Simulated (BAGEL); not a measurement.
**CH6BNO2 (SMILES OBNCO): RI-MP2/def2-SVP (density fitting with cc-pvqz-jkfit)**

Aim: the energy change on altering one bond length of CH6BNO2 at RI-MP2/def2-SVP (density fitting with cc-pvqz-jkfit), from 2 runs. 

The results are computed with BAGEL 1.2.2.

1 further run of the same task is left out (set aside as unsound or not needed).

## 1. The system as given

CH6BNO2 has 11 atoms, charge 0, and is taken as a singlet. SMILES: `OBNCO`. Geometry: relaxed at PBE0-D4/def2-TZVP. This is a higher conformer, about 10 kJ/mol above the lowest found by a separate search.

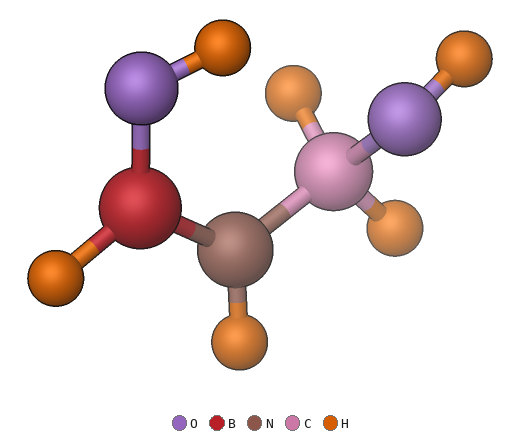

Viewed from a chosen angle; oxygen purple, boron red, nitrogen brown, carbon pink, hydrogen orange.

## 2. A single-point energy at RI-MP2/def2-SVP (density fitting with cc-pvqz-jkfit)

File input.json:

```json
{ "bagel" : [

{
  "title" : "molecule",
  "basis" : "svp",
  "df_basis" : "cc-pvqz-jkfit",
  "angstrom" : true,
  "geometry" : [
    { "atom" : "O", "xyz" : [   -0.365300,    1.867300,    0.524000 ] },
    { "atom" : "B", "xyz" : [   -0.151000,    0.776300,    1.310700 ] },
    { "atom" : "N", "xyz" : [    0.041300,   -0.514500,    0.761600 ] },
    { "atom" : "C", "xyz" : [   -0.074500,   -0.827100,   -0.621300 ] },
    { "atom" : "O", "xyz" : [    0.833500,   -0.016400,   -1.360600 ] },
    { "atom" : "H", "xyz" : [   -0.145900,    1.684700,   -0.397300 ] },
    { "atom" : "H", "xyz" : [   -0.135500,    0.915900,    2.499600 ] },
    { "atom" : "H", "xyz" : [    0.344000,   -1.265700,    1.354800 ] },
    { "atom" : "H", "xyz" : [   -1.095800,   -0.629000,   -0.978300 ] },
    { "atom" : "H", "xyz" : [    0.142100,   -1.890000,   -0.774600 ] },
    { "atom" : "H", "xyz" : [    0.672700,   -0.158500,   -2.298200 ] }
  ]
},
{
  "title" : "hf"
},
{
  "title" : "mp2",
  "ncore" : 5
}

]}
```

On the command line:

```sh
$ BAGEL_NUM_THREADS=1 BAGEL input.json > input.out
```

The program printed:

```text
* using 1 threads per process

  ===============================================================
  ===============================================================

  *** Geometry ***

  { "atom" : "O", "xyz" : [     -0.690317,      3.528686,      0.990216 ] },
  { "atom" : "B", "xyz" : [     -0.285349,      1.466994,      2.476864 ] },
  { "atom" : "N", "xyz" : [      0.078046,     -0.972264,      1.439215 ] },
  { "atom" : "C", "xyz" : [     -0.140785,     -1.562992,     -1.174087 ] },
  { "atom" : "O", "xyz" : [      1.575087,     -0.030992,     -2.571161 ] },
  { "atom" : "H", "xyz" : [     -0.275711,      3.183622,     -0.750788 ] },
  { "atom" : "H", "xyz" : [     -0.256058,      1.730800,      4.723559 ] },
  { "atom" : "H", "xyz" : [      0.650066,     -2.391826,      2.560201 ] },
  { "atom" : "H", "xyz" : [     -2.070762,     -1.188638,     -1.848719 ] },
  { "atom" : "H", "xyz" : [      0.268530,     -3.571582,     -1.463782 ] },
  { "atom" : "H", "xyz" : [      1.271219,     -0.299522,     -4.342969 ] },

  Number of auxiliary basis functions:      836

  Since a DF basis is specified, we compute 2- and 3-index integrals:
    o Being stored without compression. Storage requirement is 0.067 GB

  Number of basis functions:      100
  Number of electrons      :       40

    * METHOD: MOLECULE                             0.92

  *** RHF ***

  === Nuclear Repulsion ===
   177.5148725843

      * DIIS with orbital gradients will be used.

  === RHF iteration (svp) ===
      0       -269.80549537          0.01951377           0.21
      1       -270.01672712          0.01161437           0.21
      2       -270.09602804          0.00145293           0.21
      3       -270.09783575          0.00041649           0.21
      4       -270.09794807          0.00010759           0.22
      5       -270.09795791          0.00002713           0.20
      6       -270.09795873          0.00000882           0.21
      7       -270.09795884          0.00000186           0.21
      8       -270.09795884          0.00000095           0.21
      9       -270.09795884          0.00000024           0.21
     10       -270.09795884          0.00000009           0.21
     11       -270.09795884          0.00000004           0.21
     12       -270.09795884          0.00000001           0.21
    * SCF iteration converged.

    * Permanent dipole moment:
           (    0.154151,     1.310080,     0.976637) a.u.

    * METHOD: HF                                   3.12

  *** RHF ***

  === Nuclear Repulsion ===
   177.5148725843

      * DIIS with orbital gradients will be used.

  === RHF iteration (svp) ===
      0       -270.09795884          0.00000000           0.20
    * SCF iteration converged.

    * Permanent dipole moment:
           (    0.154151,     1.310079,     0.976637) a.u.

  === DF-MP2 calculation ===

    * freezing 5 orbitals
    * 3-index integral transformation done
    * assembly done

      MP2 correlation energy:   -0.7651736873      0.19

      MP2 total energy:       -270.8631325301

    * METHOD: MP2                                  0.63

  ===============================================================
```

Wall time 4.8 s (1 thread of Arm Neoverse V1, shared host); peak memory 0.21 GiB.

## 3. The distorted shape

File job.json:

```json
{ "bagel": [

{
  "title": "molecule",
  "basis": "svp",
  "df_basis": "cc-pvqz-jkfit",
  "angstrom": true,
  "geometry": [
    { "atom": "O", "xyz": [      -0.307397,       2.023607,       1.215481 ] },
    { "atom": "B", "xyz": [      -0.093097,       0.932607,       2.002181 ] },
    { "atom": "N", "xyz": [       0.099203,      -0.358193,       1.453081 ] },
    { "atom": "C", "xyz": [      -0.074500,      -0.827100,      -0.621300 ] },
    { "atom": "O", "xyz": [       0.833500,      -0.016400,      -1.360600 ] },
    { "atom": "H", "xyz": [      -0.087997,       1.841007,       0.294181 ] },
    { "atom": "H", "xyz": [      -0.077597,       1.072207,       3.191081 ] },
    { "atom": "H", "xyz": [       0.401903,      -1.109393,       2.046281 ] },
    { "atom": "H", "xyz": [      -1.095800,      -0.629000,      -0.978300 ] },
    { "atom": "H", "xyz": [       0.142100,      -1.890000,      -0.774600 ] },
    { "atom": "H", "xyz": [       0.672700,      -0.158500,      -2.298200 ] }
  ]
},

{ "title": "hf" },

{ "title": "mp2", "ncore": 5 }

]}
```

On the command line:

```sh
$ BAGEL_NUM_THREADS=1 BAGEL job.json > job.out
```

The program printed:

```text
* using 1 threads per process

  ===============================================================
  ===============================================================

  *** Geometry ***

  { "atom" : "O", "xyz" : [     -0.580896,      3.824063,      2.296926 ] },
  { "atom" : "B", "xyz" : [     -0.175928,      1.762372,      3.783574 ] },
  { "atom" : "N", "xyz" : [      0.187467,     -0.676887,      2.745925 ] },
  { "atom" : "C", "xyz" : [     -0.140785,     -1.562992,     -1.174087 ] },
  { "atom" : "O", "xyz" : [      1.575087,     -0.030992,     -2.571161 ] },
  { "atom" : "H", "xyz" : [     -0.166290,      3.478999,      0.555922 ] },
  { "atom" : "H", "xyz" : [     -0.146637,      2.026178,      6.030269 ] },
  { "atom" : "H", "xyz" : [      0.759487,     -2.096449,      3.866911 ] },
  { "atom" : "H", "xyz" : [     -2.070762,     -1.188638,     -1.848719 ] },
  { "atom" : "H", "xyz" : [      0.268530,     -3.571582,     -1.463782 ] },
  { "atom" : "H", "xyz" : [      1.271219,     -0.299522,     -4.342969 ] },

  Number of auxiliary basis functions:      836

  Since a DF basis is specified, we compute 2- and 3-index integrals:
    o Being stored without compression. Storage requirement is 0.067 GB

  Number of basis functions:      100
  Number of electrons      :       40

    * METHOD: MOLECULE                             0.89

  *** RHF ***

  === Nuclear Repulsion ===
   160.5279997828

      * DIIS with orbital gradients will be used.

  === RHF iteration (svp) ===
      0       -269.61271684          0.02148293           0.20
      1       -269.83096588          0.01478874           0.20
      2       -269.96088886          0.00180597           0.20
      3       -269.96377379          0.00098445           0.19
      4       -269.96444291          0.00019426           0.20
      5       -269.96450012          0.00008690           0.20
      6       -269.96451345          0.00003886           0.20
      7       -269.96451666          0.00000969           0.21
      8       -269.96451683          0.00000408           0.20
      9       -269.96451685          0.00000225           0.20
     10       -269.96451686          0.00000082           0.19
     11       -269.96451686          0.00000030           0.20
     12       -269.96451686          0.00000014           0.21
     13       -269.96451686          0.00000005           0.21
     14       -269.96451686          0.00000003           0.21
     15       -269.96451686          0.00000002           0.21
     16       -269.96451686          0.00000001           0.21
    * SCF iteration converged.

    * Permanent dipole moment:
           (    0.205810,     1.460251,     1.671173) a.u.

    * METHOD: HF                                   3.84

  *** RHF ***

  === Nuclear Repulsion ===
   160.5279997828

      * DIIS with orbital gradients will be used.

  === RHF iteration (svp) ===
      0       -269.96451686          0.00000001           0.20
    * SCF iteration converged.

    * Permanent dipole moment:
           (    0.205810,     1.460251,     1.671173) a.u.

  === DF-MP2 calculation ===

    * freezing 5 orbitals
    * 3-index integral transformation done
    * assembly done

      MP2 correlation energy:   -0.7795894837      0.19

      MP2 total energy:       -270.7441063460

    * METHOD: MP2                                  0.62

  ===============================================================
```

It took 5.7 s on 1 thread of Arm Neoverse V1, shared host; peak memory 0.21 GiB.

## 4. What came out

Level: RI-MP2/def2-SVP (density fitting with cc-pvqz-jkfit), 5 core orbitals frozen.

```
                                                         quantity          value
                                        first shape: total energy  -270.86313 Eh
         first shape: correlation energy (5 core orbitals frozen)     -765.2 mEh
                                    distorted shape: total energy  -270.74411 Eh
     distorted shape: correlation energy (5 core orbitals frozen)     -779.6 mEh
energy change with the N3–C4 bond stretched from 1.423 to 2.134 Å       3.239 eV
```

What this shows: With the N3–C4 bond stretched from 1.423 to 2.134 Å the energy rises by 3.24 eV (75 kcal/mol). The first shape isn't relaxed at this level, so the change isn't measured from a minimum.
